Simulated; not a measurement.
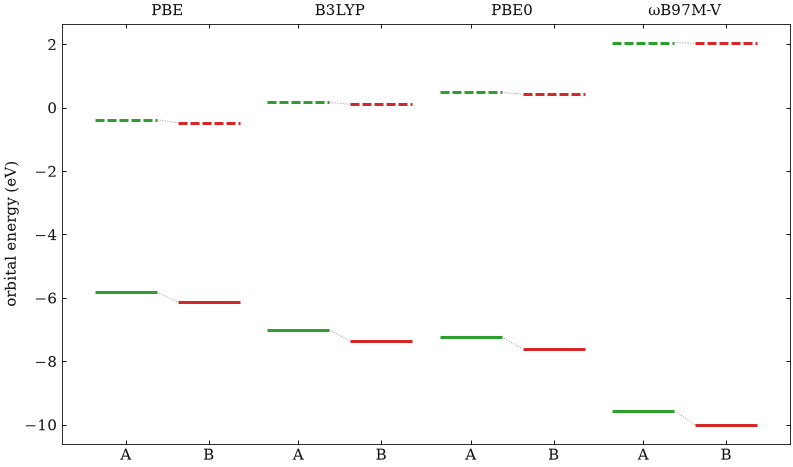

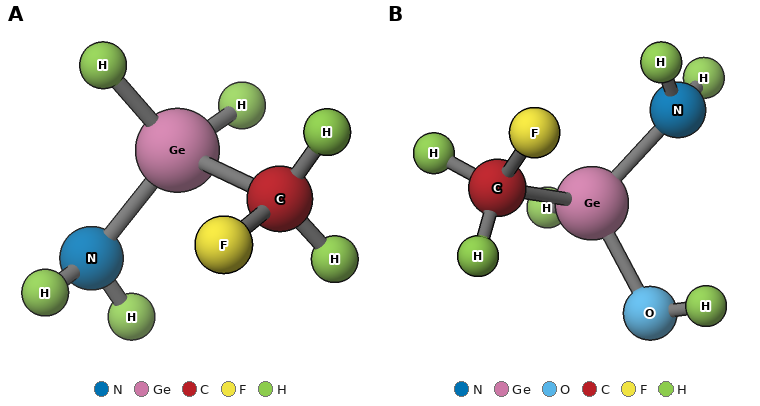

One change: A, CH₆FGeN (SMILES [NH2][GeH2][CH2]F), becomes B, CH₆FGeNO (SMILES [NH2][Ge@@H]([OH])[CH2]F). H on Ge is replaced by OH. HOMO (solid) and LUMO (dashed) computed in def2-TZVPP at PBE0-D4/def2-TZVP geometries, both minima by their frequencies, gas phase. Empty levels above zero depend strongly on the basis.

What does the change do to HOMO and LUMO?

PBE: the HOMO falls by 0.32 eV, the LUMO falls by 0.10 eV, and the separation goes from 5.44 to 5.66 eV. B3LYP: the HOMO falls by 0.35 eV, the LUMO falls by 0.06 eV, and the separation goes from 7.18 to 7.46 eV. PBE0: the HOMO falls by 0.37 eV, the LUMO falls by 0.05 eV, and the separation goes from 7.72 to 8.04 eV. ωB97M-V: the HOMO falls by 0.44 eV, the LUMO falls by 0.02 eV, and the separation goes from 11.61 to 12.04 eV.

Do the functionals agree on the effect?

They agree on the direction for both levels; the HOMO shift lies between −0.44 and −0.32 eV and the LUMO shift between −0.10 and −0.02 eV, while the separations themselves differ by up to 6.4 eV between functionals.

Known limits of this run: one conformer of each flexible molecule.
